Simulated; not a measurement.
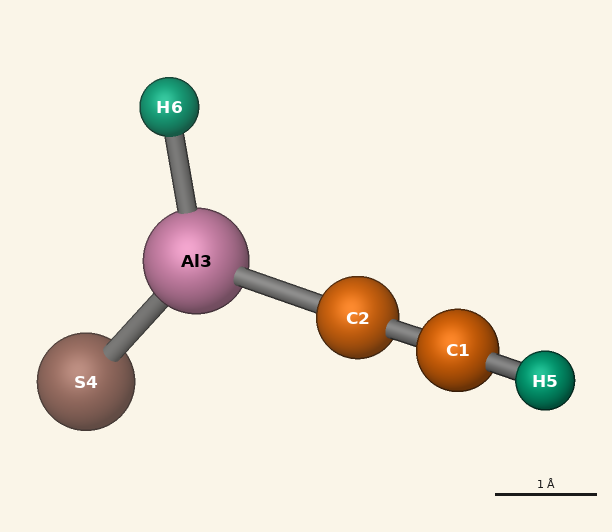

The atoms are numbered. State: charge −1, singlet. Computed geometry: PBE0-D4/def2-TZVPD optimisation. No frequency run is at hand to confirm it as a minimum.

Q: How are the neighbours of atom 2 arranged?

A: C2 has 2 neighbours (C1 at 1.22, Al3 at 1.97 Å); the arrangement is linear.

Q: What is the geometry at Al3?

A: Al3 has 3 neighbours (C2 at 1.97, S4 at 2.08, H6 at 1.61 Å); the arrangement is trigonal planar.

Q: What is the geometry at C1?

A: C1 has 2 neighbours (C2 at 1.22, H5 at 1.07 Å); the arrangement is linear.

Cost: the PBE0-D4/def2-TZVPD run behind this (6 atoms in its input) took 14 s of wall time on 2 threads of Intel Xeon 6975P-C. The host was shared with other jobs. The program was a development build.
